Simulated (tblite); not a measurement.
# Run report: C6H10OS2, geometry relaxation (part 1 of 2)

System: C6H10OS2, SMILES CCSC1=C([S@](C)=O)C1.
Method: GFN2-xTB geometry optimisation, gas phase (tblite 0.8.0).

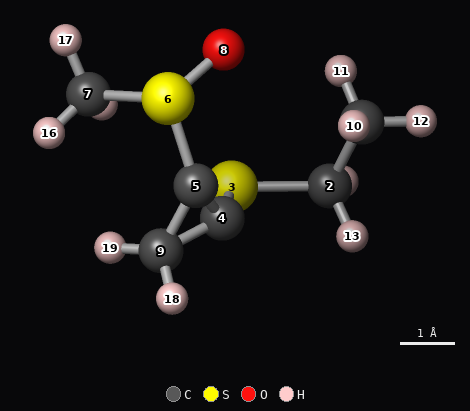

**Figure 1.** The starting structure (ball-and-stick view, seen at a tilt; atoms are numbered from 1 in the order of the input). Bond lengths as drawn: C–C 1.34 to 1.53 Å, C–H 1.07 to 1.11 Å, C–S 1.68 to 1.83 Å and O–S 1.49 Å.

## Input file
```
{"job": {"xc": "GFN2-xTB", "basis": "xTB", "kind": "relax"}, "charge": 0, "multiplicity": 1}
C     -2.601900    -0.703300     0.100400
C     -2.277300     0.261200    -1.037900
S     -0.485200     0.270300    -1.403300
C      0.086500     1.195700    -0.118800
C      0.882000     0.847200     0.901300
S      1.513500    -0.684000     1.360500
C      2.654000    -1.036100     0.006000
O      0.404700    -1.673200     1.327100
C      1.335000     1.905000     0.038100
H     -2.164200    -0.388000     1.052500
H     -2.284200    -1.722100    -0.125300
H     -3.698900    -0.731900     0.252000
H     -2.618300     1.270900    -0.778700
H     -2.795200    -0.058200    -1.937800
H      2.124200    -1.090400    -0.942000
H      3.427600    -0.271200    -0.022800
H      3.128500    -2.001100     0.210100
H      1.255900     2.907900     0.422800
H      2.103300     1.710500    -0.681400
```

The first line tells a small driver script what to run in tblite; the rest is the geometry in Å.

Hardware: 1 CPU thread, shared host.

Launched with:
```bash
OMP_NUM_THREADS=1 python <driver script> task.json out
```

## Log
```
step      E/eV     max force
  0    -770.76776    3.920
  1    -771.13360    2.175
  2    -771.32838    1.272
  3    -771.41187    1.296
  4    -771.47553    0.812
  5    -771.57474    0.625
  6    -771.62964    0.627
  7    -771.67143    0.575
  8    -771.72127    0.588
  9    -771.78575    0.562
 10    -771.83311    0.443
 11    -771.85664    0.387
 12    -771.87518    0.300
 13    -771.89000    0.328
 14    -771.90643    0.306
 15    -771.92075    0.263
 16    -771.93360    0.290
 17    -771.94795    0.395
 18    -771.96814    0.449
 19    -771.99041    0.375
 20    -772.00884    0.283
 21    -772.02395    0.246
 22    -772.03981    0.286
 23    -772.05700    0.340
 24    -772.07303    0.296
 25    -772.08530    0.274
 26    -772.09487    0.235
 27    -772.10431    0.254
 28    -772.11471    0.244
 29    -772.12589    0.219
 30    -772.13443    0.242
 31    -772.14467    0.282
 32    -772.15423    0.220
 33    -772.16234    0.204
 34    -772.16821    0.199
 35    -772.17269    0.141
 36    -772.17640    0.132
 37    -772.17893    0.144
 38    -772.18090    0.129
 39    -772.18269    0.098
 40    -772.18465    0.098
 41    -772.18717    0.138
 42    -772.19063    0.204
 43    -772.19514    0.217
 44    -772.19964    0.155
 45    -772.20312    0.170
 46    -772.20619    0.169
 47    -772.21046    0.223
 48    -772.21665    0.273
 49    -772.22288    0.219
 50    -772.22694    0.144
 51    -772.22918    0.151
 52    -772.23139    0.164
 53    -772.23421    0.157
 54    -772.23786    0.113
 55    -772.23899    0.093
 56    -772.24000    0.082
 57    -772.24129    0.105
 58    -772.24328    0.138
 59    -772.24542    0.115
 60    -772.24731    0.115
 61    -772.24896    0.109
 62    -772.25080    0.107
 63    -772.25292    0.127
 64    -772.25518    0.107
 65    -772.25725    0.107
 66    -772.25949    0.116
 67    -772.26264    0.157
 68    -772.26779    0.236
 69    -772.27505    0.258
 70    -772.28274    0.257
 71    -772.28845    0.199
 72    -772.29371    0.265
 73    -772.29980    0.213
 74    -772.31146    0.170
 75    -772.31830    0.195
 76    -772.32290    0.158
 77    -772.32587    0.119
 78    -772.32910    0.140
 79    -772.33181    0.098
 80    -772.33431    0.106
 81    -772.33579    0.103
 82    -772.33711    0.095
 83    -772.33875    0.088
 84    -772.34038    0.091
 85    -772.34190    0.079
 86    -772.34309    0.085
 87    -772.34422    0.097
 88    -772.34542    0.129
 89    -772.34693    0.095
 90    -772.34875    0.094
 91    -772.35026    0.103
 92    -772.35207    0.097
 93    -772.35381    0.116
 94    -772.35468    0.092
 95    -772.35624    0.102
 96    -772.35738    0.092
 97    -772.35959    0.123
 98    -772.36163    0.175
 99    -772.36486    0.173
100    -772.36869    0.177
101    -772.37558    0.207
102    -772.38345    0.227
103    -772.38803    0.276
104    -772.37754    0.570
105    -772.39796    0.194
106    -772.40172    0.153
107    -772.40764    0.352
108    -772.41189    0.171
109    -772.41543    0.132
110    -772.41982    0.111
111    -772.42224    0.141
112    -772.42551    0.124
113    -772.43029    0.140
114    -772.43341    0.146
115    -772.43591    0.097
116    -772.43713    0.163
117    -772.43938    0.107
118    -772.44091    0.107
119    -772.44333    0.075
120    -772.44506    0.088
121    -772.44703    0.087
122    -772.44828    0.100
123    -772.44951    0.080
124    -772.45098    0.110
125    -772.45251    0.095
126    -772.45397    0.092
127    -772.45531    0.087
128    -772.45737    0.113
129    -772.45982    0.120
130    -772.46261    0.157
131    -772.46510    0.122
132    -772.46694    0.094
133    -772.46796    0.095
134    -772.46844    0.079
135    -772.46919    0.063
136    -772.46981    0.068
137    -772.47021    0.058
138    -772.47047    0.035
139    -772.47047    0.035
140    -772.47057    0.029
141    -772.47070    0.035
142    -772.47074    0.030
143    -772.47078    0.020
144    -772.47085    0.013
145    -772.47087    0.014
146    -772.47092    0.017
147    -772.47096    0.020
148    -772.47102    0.021
149    -772.47109    0.021
150    -772.47118    0.024
151    -772.47129    0.037
152    -772.47144    0.048
153    -772.47161    0.043
154    -772.47177    0.031
155    -772.47190    0.035
156    -772.47206    0.037
157    -772.47226    0.055
158    -772.47248    0.051
159    -772.47269    0.030
160    -772.47287    0.031
161    -772.47305    0.043
162    -772.47325    0.055
163    -772.47341    0.041
164    -772.47350    0.019
165    -772.47356    0.020
166    -772.47361    0.027
167    -772.47368    0.032
168    -772.47375    0.025
169    -772.47381    0.020
170    -772.47387    0.015
171    -772.47393    0.023
172    -772.47400    0.027
173    -772.47408    0.024
174    -772.47417    0.030
175    -772.47426    0.026
176    -772.47437    0.026
177    -772.47448    0.026
178    -772.47459    0.028
179    -772.47470    0.033
180    -772.47484    0.032
181    -772.47498    0.027
182    -772.47512    0.026
183    -772.47524    0.023
184    -772.47534    0.027
185    -772.47544    0.024
186    -772.47555    0.029
187    -772.47564    0.031
188    -772.47573    0.033
189    -772.47580    0.025
190    -772.47588    0.018
191    -772.47592    0.015
192    -772.47596    0.014
193    -772.47598    0.013
194    -772.47601    0.014
195    -772.47605    0.016
196    -772.47609    0.013
197    -772.47612    0.010
198    -772.47613    0.009
199    -772.47615    0.009
200    -772.47616    0.008
201    -772.47617    0.005
202    -772.47618    0.005
203    -772.47618    0.006
204    -772.47619    0.007
205    -772.47620    0.008
206    -772.47621    0.007
207    -772.47622    0.006
208    -772.47622    0.006
209    -772.47623    0.006
210    -772.47624    0.004
211    -772.47624    0.006
212    -772.47624    0.005
213    -772.47625    0.006
214    -772.47625    0.005
215    -772.47626    0.005
216    -772.47627    0.006
217    -772.47627    0.006
218    -772.47628    0.005
219    -772.47628    0.006
220    -772.47629    0.006
221    -772.47629    0.005
222    -772.47630    0.005
223    -772.47630    0.005
224    -772.47631    0.005
225    -772.47631    0.006
226    -772.47632    0.005
227    -772.47633    0.005
228    -772.47633    0.006
229    -772.47634    0.006
230    -772.47635    0.007
231    -772.47636    0.009
232    -772.47637    0.009
233    -772.47637    0.005
234    -772.47638    0.005
235    -772.47638    0.005
236    -772.47639    0.006
237    -772.47639    0.006
238    -772.47640    0.005
239    -772.47640    0.004
240    -772.47640    0.005
241    -772.47641    0.004
242    -772.47641    0.003
```

## Trajectory as extended XYZ (Å, eV, eV/Å), 12 frames, from step=0 to step=242
```
19
Properties=species:S:1:pos:R:3:forces:R:3 step=0 energy=-770.76776
C    -2.6019   -0.7033    0.1004   -0.6660   0.0320   0.2010
C    -2.2773    0.2612   -1.0379   -0.5030  -0.3830   0.5720
S    -0.4852    0.2703   -1.4033   -1.6520  -0.2360  -1.5410
C     0.0865    1.1957   -0.1188   -0.2300  -1.0440   0.4100
C     0.8820    0.8472    0.9013   -0.9290  -0.9300   0.1980
S     1.5135   -0.6840    1.3605   -0.1890  -2.2370   3.2130
C     2.6540   -1.0361    0.0060    0.3590  -0.0100  -1.0920
O     0.4047   -1.6732    1.3271    0.6840   0.8030  -0.4580
C     1.3350    1.9050    0.0381    1.2250   2.9620  -0.4540
H    -2.1642   -0.3880    1.0525    0.1150  -0.1000  -0.3100
H    -2.2842   -1.7221   -0.1253    0.1390   0.2260   0.0330
H    -3.6989   -0.7319    0.2520    0.4680   0.0610  -0.1310
H    -2.6183    1.2709   -0.7787    0.3460  -0.0980  -0.1580
H    -2.7952   -0.0582   -1.9378    0.1390  -0.0110  -0.2040
H     2.1242   -1.0904   -0.9420    0.0420   0.0090  -0.0620
H     3.4276   -0.2712   -0.0228   -0.1230   0.0000   0.0320
H     3.1285   -2.0011    0.2101   -0.2910   0.2260   0.1130
H     1.2559    2.9079    0.4228    0.4350   0.4610  -0.0760
H     2.1033    1.7105   -0.6814    0.6310   0.2710  -0.2860
19
Properties=species:S:1:pos:R:3:forces:R:3 step=22 energy=-772.03981
C    -2.5309   -0.6744    0.0914    0.0380  -0.0930   0.0750
C    -2.4437    0.3417   -1.0254   -0.0880  -0.0960   0.0180
S    -0.8303    0.6764   -1.8376    0.0430   0.1660   0.1790
C     0.2483    1.0310   -0.5383   -0.1220  -0.1380  -0.0050
C     0.9013    0.5995    0.5104    0.1680   0.0170   0.1200
S     1.5428   -0.7216    1.5316   -0.0420   0.0350  -0.1290
C     2.7163   -1.1503    0.1341    0.0050  -0.0360  -0.0360
O     0.5070   -1.7472    1.5918    0.0500  -0.0660  -0.0670
C     1.3168    1.9514   -0.0131    0.1750   0.1230   0.0060
H    -2.0028   -0.3775    0.9913    0.1290   0.1780  -0.0140
H    -2.1402   -1.6418   -0.2017    0.0450  -0.0870  -0.1260
H    -3.5872   -0.7844    0.3450    0.0940  -0.0560  -0.0020
H    -2.8547    1.2930   -0.6914    0.0810   0.1220  -0.0810
H    -3.0021   -0.0186   -1.8859   -0.2370   0.0490  -0.0720
H     2.1555   -1.2117   -0.8016    0.1680  -0.0120   0.2270
H     3.4466   -0.3389    0.0999   -0.1480  -0.2380  -0.0430
H     3.2123   -2.1031    0.3330   -0.1460   0.2330   0.0790
H     1.0745    2.8580    0.5355   -0.1270  -0.1270  -0.0420
H     2.2606    2.0279   -0.5460   -0.0880   0.0270  -0.0890
19
Properties=species:S:1:pos:R:3:forces:R:3 step=44 energy=-772.19964
C    -2.3360   -0.6522    0.0289    0.0450   0.0230  -0.0300
C    -2.5659    0.4380   -0.9919    0.0460   0.0090  -0.0230
S    -1.0338    0.9935   -1.8583   -0.1000  -0.0170   0.0310
C     0.1299    1.0562   -0.6023    0.1380   0.0700  -0.0080
C     0.8989    0.5514    0.3333   -0.0210  -0.0320  -0.0450
S     1.4524   -0.7114    1.4724    0.0970  -0.0030   0.0390
C     2.7685   -1.2864    0.2791   -0.0820   0.0190   0.0520
O     0.4363   -1.7609    1.5081    0.0250   0.0620  -0.1060
C     1.2173    1.9651   -0.0821   -0.0570  -0.0160  -0.0440
H    -1.6810   -0.3207    0.8299   -0.0070   0.0190   0.0120
H    -1.8735   -1.5168   -0.4419   -0.0490  -0.0370   0.0430
H    -3.2875   -0.9470    0.4675    0.0200  -0.0270  -0.0440
H    -2.9912    1.3464   -0.5608   -0.0330  -0.1110   0.0890
H    -3.2114    0.0874   -1.7981    0.0290   0.0560  -0.0080
H     2.2888   -1.5231   -0.6619    0.0130  -0.0090  -0.0840
H     3.5028   -0.4984    0.1606   -0.0670   0.0680  -0.0050
H     3.2488   -2.1722    0.6807   -0.0770  -0.0220   0.1040
H     0.9465    2.7934    0.5628    0.0190   0.0010   0.0330
H     2.0802    2.1668   -0.7031    0.0600  -0.0520  -0.0090
19
Properties=species:S:1:pos:R:3:forces:R:3 step=66 energy=-772.25949
C    -2.2498   -0.7379   -0.0249   -0.0150   0.0330   0.0270
C    -2.5960    0.4463   -0.8948   -0.0730  -0.0260   0.0170
S    -1.1922    1.2766   -1.7484    0.0670   0.0320  -0.0070
C     0.1021    1.2017   -0.6392   -0.0290  -0.0630   0.0630
C     0.8736    0.6036    0.2407   -0.0010  -0.0030   0.0150
S     1.3090   -0.6762    1.4023   -0.0380  -0.0030  -0.0090
C     2.7281   -1.2863    0.3808   -0.0290   0.0250   0.0000
O     0.3086   -1.7357    1.2788   -0.0520   0.0210   0.1010
C     1.3083    1.9820   -0.1878    0.0340  -0.0520  -0.0170
H    -1.6090   -0.4440    0.8004    0.0310  -0.0340  -0.0090
H    -1.7486   -1.5252   -0.5854   -0.0390   0.0830   0.0220
H    -3.1711   -1.1371    0.3982    0.0360  -0.0420  -0.0570
H    -3.0862    1.2337   -0.3219   -0.0180  -0.0130   0.0760
H    -3.2544    0.1481   -1.7087   -0.0040   0.0270  -0.0980
H     2.3159   -1.6564   -0.5529    0.0870   0.0270   0.0010
H     3.4430   -0.4881    0.2188   -0.0200  -0.0190   0.0030
H     3.1753   -2.1024    0.9406    0.0510   0.0190  -0.0450
H     1.1780    2.8278    0.4824    0.0100  -0.0520  -0.0560
H     2.1556    2.0789   -0.8560    0.0020   0.0400  -0.0270
```

The GFN2-xTB geometry optimisation behind this (19 atoms in its input) took 2 s (wall time) on one thread of Arm Neoverse V1. The machine was shared, so the time is rough.
